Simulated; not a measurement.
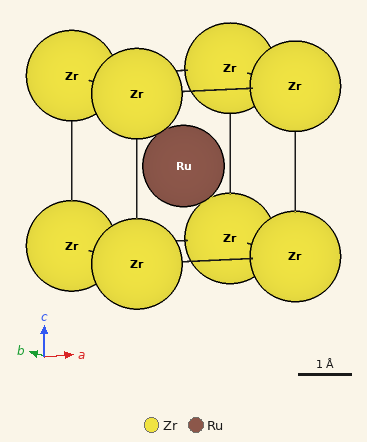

Fig. 1: The structure (spheres-only view of the cell of the calculation, seen slightly off an axis).

## ZrRu: single-point calculation

- system: ZrRu (Pm-3m, 2 atoms in the cell)
- method: DFT PBE, scalar-relativistic, plane waves, PAW, no spin polarisation

**Input file**
```yaml
crystal:
  lattice:
    - [3.2607997962, 0.0, 0.0]
    - [0.0, 3.2607997962, 0.0]
    - [0.0, 0.0, 3.2607997962]
  atoms:
    - { symbol: Zr, position: [0.0, 0.0, 0.0] }
    - { symbol: Ru, position: [0.5, 0.5, 0.5] }
basis:
  ecutwfc: 420
  ecutrho_ratio: 4
kpoints:
  mp_grid: { grid: [10, 10, 10] }
hamiltonian:
  xc: pbe
scf:
  occupations: { method: gaussian, width: 0.05 }
output:
  forces: true
  stress: true
  eigenvalues: true
```

Run as:
```bash
dft run input.yaml --threads 8 --pin off --max-ram 15360MiB --backend cpu --events-out ev --progress --plain --runs-dir out
```

**The program's output**
```
Engine: dft, aarch64-unknown-linux-gnu
Pseudopotentials: kind: paw
Pseudopotential: Zr, paw, valence charge 12, recommended cutoff 420 eV (normal), Zr.paw
Pseudopotential: Ru, paw, valence charge 16, recommended cutoff 420 eV (normal), Ru.paw
Functional definition: PBE
  parameter kappa = 0.804
  parameter beta = 0.06672455060314922
  exchange = pbe_x(kappa = kappa, mu = beta*pi^2/3)
  correlation = pbe_c(beta = beta)
Crystal: 2 atoms, lattice volume = 34.671 Å³
Basis set: ecut = 420 eV, 691 PW (Γ), exchange–correlation on 48×48×48 points (8 copies of the dense FFT grid, shifted against one another)
Bands: 18, of which v1, the nominal top of the filled ones, is band 14 counted from 1 (13 counted from 0)
Symmetry: 48 space group operations
Space group: Pm-3m (ITA 221), of the structure as read, at distance tolerance 3.3e-5 Å
k-points: 56 of 1000
Non-local potential: Zr, projectors of the file, l = 0: 3, l = 1: 2, l = 2: 2, l = 3: 2
Non-local potential: Ru, projectors of the file, l = 0: 3, l = 1: 2, l = 2: 2, l = 3: 1
PAW form: soft (Blöchl's): semilocal exchange-correlation on the pseudo side does not see the compensation charge
PAW one-centre angular grid: Zr, 590 points (default); XC on 64 Gauss nodes
PAW one-centre angular grid: Ru, 590 points (default); XC on 64 Gauss nodes
Initial density: superposition of atomic densities (neutral atoms: chi_scale 0, normalization atom), corrected by the library's trained network
Initial wavefunctions: pseudopotential atomic-orbital guess
Functional: x = pbe(κ = 0.804, μ = 0.2195149727645171), c = pbe(β = 0.06672455060314922)
SCF iter   1: F=—  HF=-10063.827119 eV  |F-HF|=—  |Δ(HF+E_count)|=         —  Δρ=1.68e-3  dr2=9.93e-4  ethr=1.77e-3  ⟨swp⟩=4.9  Hψ=4097  notcnv=0
preconditioner: auto → none  [metal: Δε(μ)=0.007 eV  Ē_g=4.712 eV  σ=0.050 eV  W_gap=0.07  n_scr=6 (ndim 8)  ℏωp=21.8 eV  f_vac=0.000  D(μ)=0.65/eV (n_scr^D=0)  sad-step TF]
SCF iter   2: F=—  HF=-10063.827717 eV  |F-HF|=—  |Δ(HF+E_count)|=   5.98e-4  Δρ=1.10e-3  dr2=5.30e-4  ethr=3.55e-6  ⟨swp⟩=2.0  Hψ=2240  notcnv=0
SCF iter   3: F=—  HF=-10063.827717 eV  |F-HF|=—  |Δ(HF+E_count)|=   3.37e-7  Δρ=1.70e-4  dr2=3.23e-6  ethr=1.89e-6  ⟨swp⟩=2.4  Hψ=1556  notcnv=0
SCF iter   4: F=—  HF=-10063.827726 eV  |F-HF|=—  |Δ(HF+E_count)|=   9.41e-6  Δρ=8.79e-5  dr2=3.16e-6  ethr=1.15e-8  ⟨swp⟩=2.2  Hψ=1801  notcnv=0
iter 5 did not close the SCF: its close was put off for the readings that it lacked (scf_convergence_deferred on its scf_iter line)
SCF iter   5: F=-10063.827726 eV  HF=-10063.827726 eV  |F-HF|=7.91e-8  |Δ(HF+E_count)|=   3.90e-7  Δρ=2.09e-5  dr2=2.55e-8  ethr=1.13e-8  ⟨swp⟩=2.4  Hψ=1445  notcnv=0
SCF iter   6: F=-10063.827726 eV  HF=-10063.827726 eV  |F-HF|=3.57e-10  |Δ(HF+E_count)|=   8.61e-8  Δρ=1.07e-6  dr2=4.31e-10  ethr=9.11e-11  ⟨swp⟩=3.1  Hψ=3793  notcnv=0
SCF 1 converged in 6 iterations: F = -10063.827726 eV  dr2 = 4.31e-10
  greatest PAW one-centre occupation: 0.999 electrons in one spin orbital (limit 2), on the Ru atom at site 1 (counted from 0), in its partial waves of l = 0
```

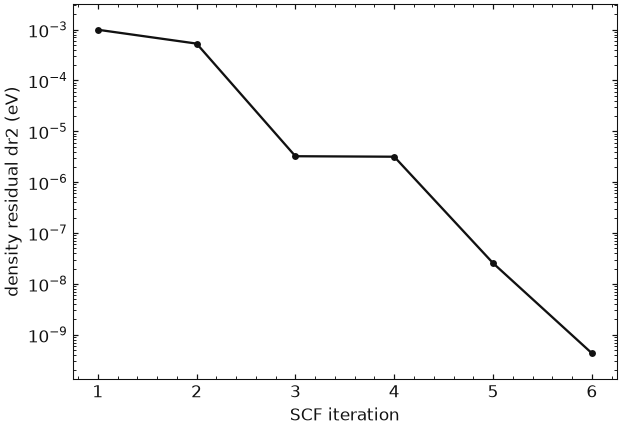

Fig. 2: Convergence of the self-consistent field: density residual dr2 against the SCF iteration. The residual falls at every step.

```
SCF converged after 6 iterations
Free energy (F): -10063.827726 eV
Harris-Foulkes:  -10063.827726 eV  (|F-HF|=3.57e-10)
Internal energy: -10063.826881 eV  (E = F + TS)
E sigma→0 (E₀):  -10063.827304 eV
Entropy (-TS):   -0.000845 eV (-0.422 meV/atom)
Fermi energy:    18.770929 eV
--- Per-component energies (eV) ---
  E_band       = -167.619749
  E_kinetic    = 850.546193
  E_local      = -2059.250263  (includes V_loc(G=0)·N_el)
  E_nonlocal   = 422.891885
  E_hartree    = 676.408700
  E_xc         = -353.447270
  E_vxc        = -431.720935  (∫ρ·V_xc dr)
  E_paw        = -6415.146046  (= ΣΔE_a)
  E_vpaw       = -302.904430  (= ΣTr[D̂ρ^β])
  E_aug_tail   = -0.000163  (compensation charges beyond the density's cutoff)
  E_ewald      = -3185.829918
  E_smearing   = -0.000845  (= −TS)
  E_closure    = 0.000000  (closes the sum)
  Σ components = -10063.827726   (vs F -10063.827726, Δ=0.00e0)
--- Forces (eV/Å), atoms counted from 1 ---
  atom   1  Zr     0.00000000     0.00000000    -0.00000000
  atom   2  Ru     0.00000000    -0.00000000    -0.00000000
  max |Σ_I F_I| component: 7.80e-29 eV/Å
--- Stress (GPa, compression-positive) ---
        1.653044      -0.000000       0.000000
        0.000000       1.653044      -0.000000
        0.000000       0.000000       1.653044
  P = ⅓ Tr σ = 1.6530 GPa (16.530 kbar)
--- Band table (eV; the first three rows and the last of 56) ---
  k-point 0: bands = ["-53.8129", "-30.1278", "-23.7999", "-23.7999", "-23.7999", "-7.9662", "-7.9662", "-7.9662", "12.0434", "13.9868", "13.9868", "17.1365", "17.1365", "17.1365", "20.5236", "20.5236", "23.5494", "23.5494"]
  k-point 1: bands = ["-53.8124", "-30.1251", "-23.8054", "-23.7990", "-23.7990", "-8.0157", "-7.9647", "-7.9647", "12.2507", "14.0842", "14.1485", "17.1166", "17.1166", "17.1920", "20.2962", "20.6053", "22.9049", "22.9049"]
  k-point 2: bands = ["-53.8112", "-30.1180", "-23.8199", "-23.7966", "-23.7966", "-8.1430", "-7.9606", "-7.9606", "12.8378", "14.3690", "14.5808", "17.0757", "17.0757", "17.3461", "19.6881", "20.7819", "21.7779", "21.7779"]
  k-point 55: bands = ["-53.7989", "-30.0114", "-23.8609", "-23.8609", "-23.8609", "-8.3550", "-8.3550", "-8.3550", "16.0675", "16.0675", "16.0675", "16.8594", "16.8594", "16.8594", "18.8438", "18.8438", "23.9401", "23.9401"]
```

**Summary**

- outcome: converged
- space group (tolerance 0.01 Å): Pm-3m (221)
- electrons treated: 28
- free energy: −10063.8277 eV
- Fermi energy: 18.771 eV
- gap on the k-point mesh: none (metallic)
- pressure: 1.65 GPa
- largest force (length of the vector): under 0.001 eV/Å
- hardware: 8 threads of Arm Neoverse V2, 24 GiB of memory available, shared host
- peak memory: 0.37 GiB

Run time: the PBE single point behind this (2 atoms in its input) needed 0.35 s of wall time on 8 threads of Arm Neoverse V2. The machine was shared with other jobs. The program was a development build.
